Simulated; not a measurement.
# States layer by layer in Zr₂CO₂ MXene bilayer

The density of states of Zr₂CO₂ MXene bilayer, projected onto the atoms of each layer (LDA, 18 × 18 k-points in the plane). Symbols along the top name the layers, the dashed line is the valence edge. The brightest or darkest 1 % of values share one colour.

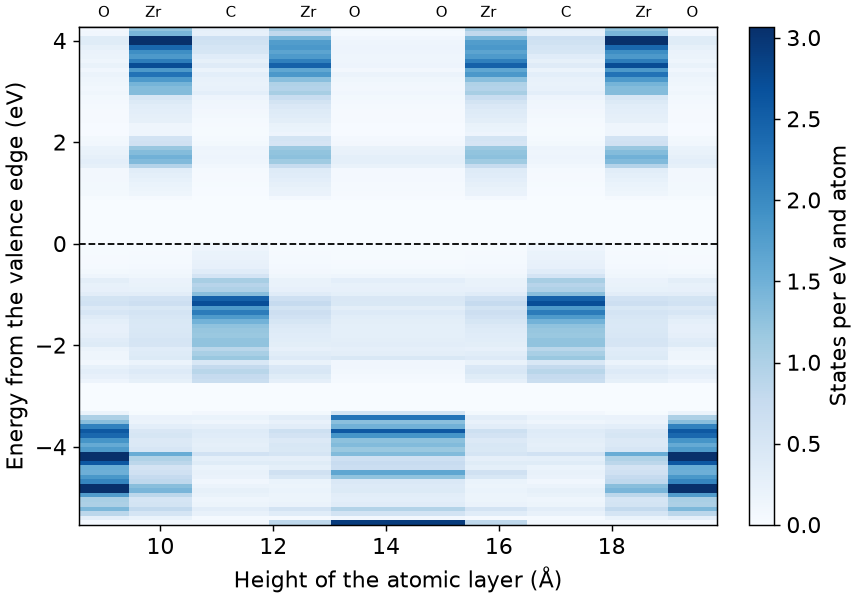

On this mesh of k-points the gap is 0.81 eV, and no layer has states in it. In the top 1 eV of the valence band the C layers at 11.2 and 17.2 Å have the most states per atom (0.53 per eV), in the lowest 1 eV of the conduction band the Zr layers at 9.9 and 18.6 Å (0.55). Only some of the empty bands were computed, so the map stops below the last of them and may lack states near its top. Whether such a sheet can be made isn't tested here.

Measured cost: 32 s on 4 threads of AMD EPYC 9R14 (Zen 4), shared host (SCF, bands and DOS, LDA, Zr2CO2, 10 atoms, k-mesh 18×18×1, cutoff 420 eV).
